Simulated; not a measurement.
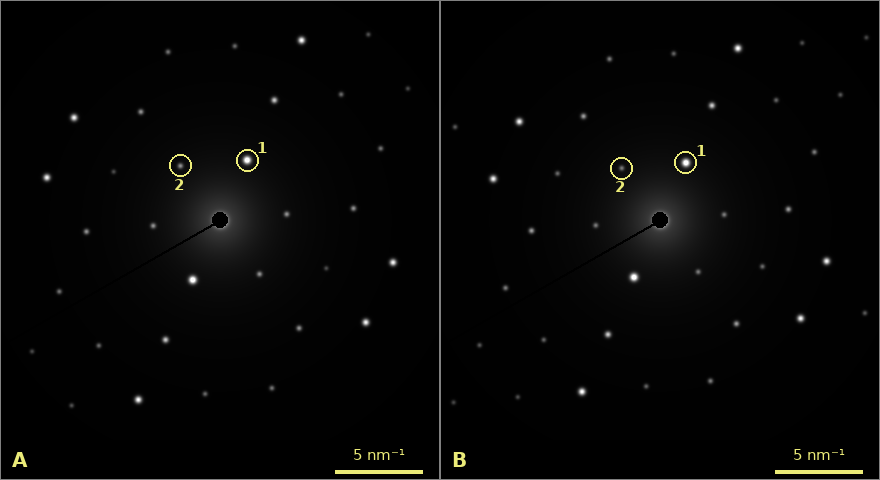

Kinematic electron diffraction patterns (120 kV, B = 0.5 Å², same scale) along [111] of the run's own cell, for the start and the end of one relaxation of GeBP2 with DFT PBE, scalar-relativistic, plane waves, PAW. k mesh 12×12×4. The start is a generated model structure, and the relaxation ends in the nearest stationary point of its symmetry, not necessarily the ground state. Spot 1 is -1 1 0 and spot 2 is -1 0 1 in both.

Start structure:

```
Ge B P
1.0
     3.05060    0.00000    0.00000
    -1.52530    2.64189    0.00000
     0.00000    0.00000   13.65302
Ge B P
2 2 4
Direct
  0.33333 0.66667 0.75000
  0.66667 0.33333 0.25000
  0.00000 0.00000 0.50000
  0.00000 0.00000 0.00000
  0.33333 0.66667 0.41400
  0.66667 0.33333 0.91400
  0.66667 0.33333 0.58600
  0.33333 0.66667 0.08600
```

Question: Which pattern belongs to the start structure, and which to the relaxed one?

Answer: A is the start: its cell gives d(1) = 2.642 Å, d(2) = 2.594 Å and an angle of 60.6°. B is the relaxed structure, with d(1) = 2.765 Å (+4.7 %), d(2) = 2.697 Å (+4.0 %) and 60.8°.

Question: What did the relaxation do to the structure and the energy?

Answer: The volume changed by -1.9 % to 13.50 Å³ an atom; with the mean shift removed, the atoms moved by up to 0.10 Å relative to the cell; the space group stayed P6_3/mmc (No. 194); the free energy fell by 21 meV an atom. Relaxed cell: a = 3.193 Å, b = 3.193 Å, c = 12.231 Å, α = 90.00°, β = 90.00°, γ = 120.00°.

Time and hardware: the PBE cell relaxation behind this (8 atoms in its input) took 3 min of wall time on one thread of Arm Neoverse V1, with a peak memory of 0.48 GiB. Command: `dft run input.yaml --threads 1 --pin off --max-ram 2560MiB --backend cpu --events-out ev --progress --plain --runs-dir out`. The host was shared with other jobs. The program was a development build.
